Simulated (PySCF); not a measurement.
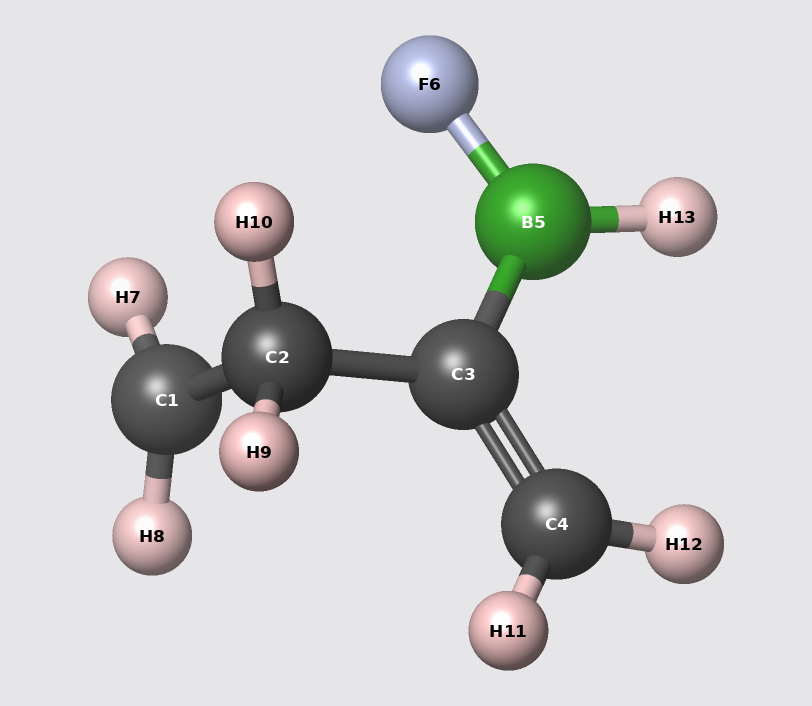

Charge 0, doublet. The computed structure is the end point of a GFN2-xTB optimisation. No frequency run is at hand to confirm it as a minimum. Method: UKS B3LYP, pcH-1 on B C F H, non-relativistic (PySCF 2.14.0).

Give the isotropic hyperfine couplings (Fermi-contact term alone) of C1, C2, C3, C4, B5, F6, H7, H8, H9, H10, H11, H12, H13.

| atom | isotope | a_iso (MHz) |
| --- | --- | --- |
| C1 | 13C | 88.4 |
| C2 | 13C | −25.3 |
| C3 | 13C | 75.9 |
| C4 | 13C | 11.6 |
| B5 | 11B | −0.7 |
| F6 | 19F | 0.6 |
| H7 | 1H | −61.0 |
| H8 | 1H | −57.0 |
| H9 | 1H | 36.8 |
| H10 | 1H | 20.7 |
| H11 | 1H | −8.5 |
| H12 | 1H | −4.4 |
| H13 | 1H | 3.0 |

The geometry is semi-empirical. Around B such bond lengths and angles can be off by a tenth of an ångström or more and by several degrees, and values that hang on the shape move with them.

Run time: the PySCF run behind this (13 atoms in its input) needed 39 s of wall time on one thread of Arm Neoverse V1, with a peak memory of 0.87 GiB. The host was shared with other jobs.
